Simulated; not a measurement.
# Be2N (built on the sites of a database entry of Ba2N): converging a phonon calculation, part 3 of 3

Aim: how dense must the meshes and how high the cutoff be for the phonons of Be2N (built on the sites of a database entry of Ba2N)?

DFT PBEsol, scalar-relativistic, plane waves, PAW.

So far, highest frequency on the path or at a solved wavevector (cm⁻¹): step 3 (response at finite wavevector) 879; step 8 (k-mesh 14×14×14, q mesh 2×2×2) 829; step 9 (k-mesh 18×18×18, q mesh 2×2×2) 830; step 15 (cutoff 360 eV, k-mesh 18×18×18, q mesh 2×2×2) 826; step 16 (cutoff 550 eV, k-mesh 18×18×18, q mesh 2×2×2) 830. The relaxed cell has a = 2.648, c = 12.048 Å (conventional setting).

The structure was built from a prototype and need not be the compound's stable phase.

## 17. All levels side by side

Times are for 8 threads of Intel Xeon Platinum 8488C (Sapphire Rapids), shared host. The series side by side:

| no. | run | sum-rule residual before enforcement (eV/Å²) | lowest frequency on the path (cm⁻¹) | zero point energy (eV/cell) | share of modes left out | highest frequency on the path or at a solved wavevector (cm⁻¹) | time | memory (GiB) |
| --- | --- | --- | --- | --- | --- | --- | --- | --- |
| 1 | dispersion | 1.66e-4 | -309.8 | 0.2751 | 0.08967 | 879.0 | 12 min | 4.5 |
| 2 | q series | 1.73e-4 | -338.1 | 0.2726 | 0.1009 | 830.2 | 95 s | 1.9 |
| 3 | q series | 1.73e-4 | -288.8 | 0.2739 | 0.09244 | 879.8 | 4.5 min | 3.5 |
| 4 | cut series | 1.76e-4 | -337.4 | 0.2718 | 0.1007 | 825.6 | 69 s | 1.7 |
| 5 | cut series | 1.99e-4 | -337.9 | 0.2727 | 0.1008 | 830.3 | 2.2 min | 2.5 |

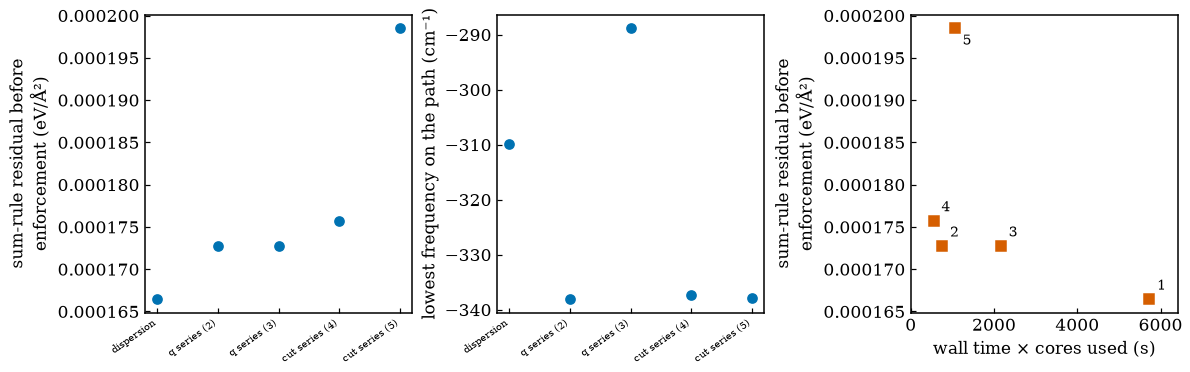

The series as plots; the last panel sets the first result against cost, with the runs numbered as in the table.

The runs together. The phonon density of states by wavenumber; read off at these points; values in 1/cm⁻¹/cell:

| wavenumber (cm⁻¹) | dispersion | q series (2) | q series (3) | cut series (4) | cut series (5) |
| --- | --- | --- | --- | --- | --- |
| -300.0 | 0.00314 | 0.00918 | - | 0.00925 | 0.00919 |
| -200.0 | 0.00296 | 0.00209 | 0.00282 | 0.00210 | 0.00209 |
| -100.0 | 0.00121 | 7.3e-4 | 0.00101 | 7.3e-4 | 7.3e-4 |
| 0.0 | 5.1e-4 | 3.2e-4 | 4.7e-4 | 3.2e-4 | 3.2e-4 |
| 100.0 | 0.00153 | 0.00130 | 0.00157 | 0.00130 | 0.00130 |
| 200.0 | 0.00209 | 0.00242 | 0.00194 | 0.00247 | 0.00242 |
| 300.0 | 0.0156 | 0.0110 | 0.0136 | 0.0109 | 0.0110 |
| 400.0 | 0.0108 | 0.0125 | 0.0113 | 0.0121 | 0.0125 |
| 500.0 | 0.0237 | 0.0225 | 0.0212 | 0.0229 | 0.0224 |
| 515.0 | 0.0221 | 0.0247 | 0.0168 | 0.0244 | 0.0248 |
| 600.0 | 0.0264 | 0.0178 | 0.0215 | 0.0179 | 0.0178 |
| 635.0 | 0.0216 | 0.0112 | 0.0165 | 0.0107 | 0.0112 |
| 700.0 | 0.00379 | 0.00529 | 0.00504 | 0.00522 | 0.00529 |
| 735.0 | 0.0337 | 0.0345 | 0.0352 | 0.0343 | 0.0345 |
| 800.0 | 0.00530 | 0.0181 | 0.0123 | 0.0187 | 0.0181 |
| 825.0 | 0.0183 | 0.0092 | 0.0125 | 0.00441 | 0.00933 |

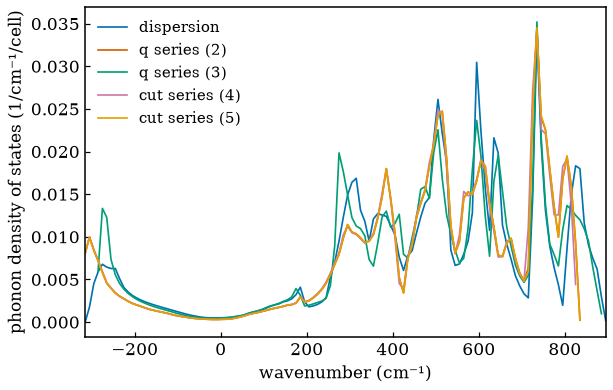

Phonon density of states, plotted against wavenumber.

The runs together, line Be. Table of partial phonon density of states, Be by wavenumber; read off at these points; values in 1/cm⁻¹/cell:

| wavenumber (cm⁻¹) | dispersion | q series (2) | q series (3) | cut series (4) | cut series (5) |
| --- | --- | --- | --- | --- | --- |
| -300.0 | 0.00121 | 0.00358 | - | 0.00360 | 0.00358 |
| -200.0 | 0.00106 | 9.5e-4 | 0.00101 | 9.7e-4 | 9.6e-4 |
| -100.0 | 5.4e-4 | 3.7e-4 | 3.8e-4 | 3.7e-4 | 3.7e-4 |
| 0.0 | 6.7e-5 | 6.7e-5 | 5.6e-5 | 7.1e-5 | 7.2e-5 |
| 100.0 | 9.6e-4 | 6.7e-4 | 8.1e-4 | 6.8e-4 | 6.8e-4 |
| 200.0 | 0.00127 | 0.00157 | 0.00144 | 0.00161 | 0.00157 |
| 300.0 | 0.0142 | 0.00941 | 0.0126 | 0.00929 | 0.00943 |
| 400.0 | 0.00899 | 0.0104 | 0.00989 | 0.0101 | 0.0104 |
| 500.0 | 0.0192 | 0.0185 | 0.0169 | 0.0187 | 0.0185 |
| 600.0 | 0.0180 | 0.0141 | 0.0153 | 0.0141 | 0.0141 |
| 637.7 | 0.0158 | 0.00924 | 0.0139 | 0.00892 | 0.00926 |
| 700.0 | 0.00333 | 0.00509 | 0.00424 | 0.00501 | 0.00509 |
| 739.6 | 0.00974 | 0.0122 | 0.0105 | 0.0121 | 0.0122 |
| 800.0 | 0.00172 | 0.00262 | 0.00411 | 0.00259 | 0.00262 |
| 900.0 | 1.8e-4 | - | 5.4e-5 | - | - |

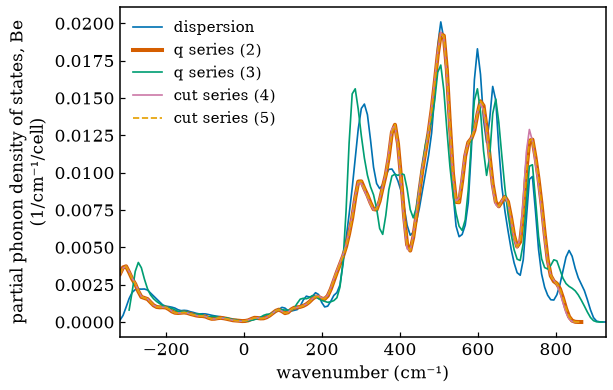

Partial phonon density of states, Be against wavenumber.

## 18. Results

| Property | Result |
| --- | --- |
| highest optical mode at the zone centre (no LO-TO term), k-mesh 6×6×6 | 750 cm⁻¹ |
| highest optical mode at the zone centre (no LO-TO term), k-mesh 8×8×8 | 781 cm⁻¹ |
| highest optical mode at the zone centre (no LO-TO term), k-mesh 14×14×14 | 779 cm⁻¹ |
| highest optical mode at the zone centre (no LO-TO term), k-mesh 18×18×18 | 779 cm⁻¹ |
| highest optical mode at the zone centre (no LO-TO term), k-mesh 28×28×28 | 782 cm⁻¹ |
| highest optical mode at the zone centre (no LO-TO term), cutoff 170 eV | 782 cm⁻¹ |
| highest optical mode at the zone centre (no LO-TO term), cutoff 230 eV | 795 cm⁻¹ |
| highest optical mode at the zone centre (no LO-TO term), cutoff 290 eV | 782 cm⁻¹ |
| highest optical mode at the zone centre (no LO-TO term), cutoff 360 eV | 779 cm⁻¹ |
| highest optical mode at the zone centre (no LO-TO term), cutoff 550 eV | 779 cm⁻¹ |

What this shows: The base run has imaginary modes (down to 297i cm⁻¹), and the series also tests whether they stay. Over the whole q mesh series, coarse runs included, the lowest frequency on the path runs from -338.1 to -288.8 cm⁻¹; the two finest runs still differ by up to 21.0 cm⁻¹, so convergence is not shown. The k mesh changes along this series too, so part of the change is its. Over the whole k mesh series, coarse runs included, the lowest mode on the q mesh (acoustic modes at Γ apart) runs from -323.7 to -276.8 cm⁻¹; the two finest runs still differ by up to 9.4 cm⁻¹ in a solved mode, so convergence is not shown. Over the whole cutoff series, coarse runs included, the lowest mode on the q mesh (acoustic modes at Γ apart) runs from -300.1 to -285.9 cm⁻¹; from 360 eV on all solved modes stay within 4.7 cm⁻¹ of the finest run (550 eV), against a tolerance of 8.3. All runs share the cell relaxed at the base settings, which is not exactly at rest under another k mesh or cutoff. With no gap, or one that is small against the smearing, the frequencies hang on the k mesh and the smearing, most of all near Kohn anomalies. The phonon runs are without spin polarisation, although the cell has an odd electron count. A phonon run warned that its eigensolver left some bands unconverged in a pass. The starting cell was built on a prototype and not taken from a measurement, so the phase need not exist. These are harmonic frequencies at zero temperature: anharmonic shifts, linewidths and thermal expansion are left out.

[Hosts, paths, dates, database ids (printed as entryN), source tags and the programs' standing remarks are cut or masked in the printed files.]
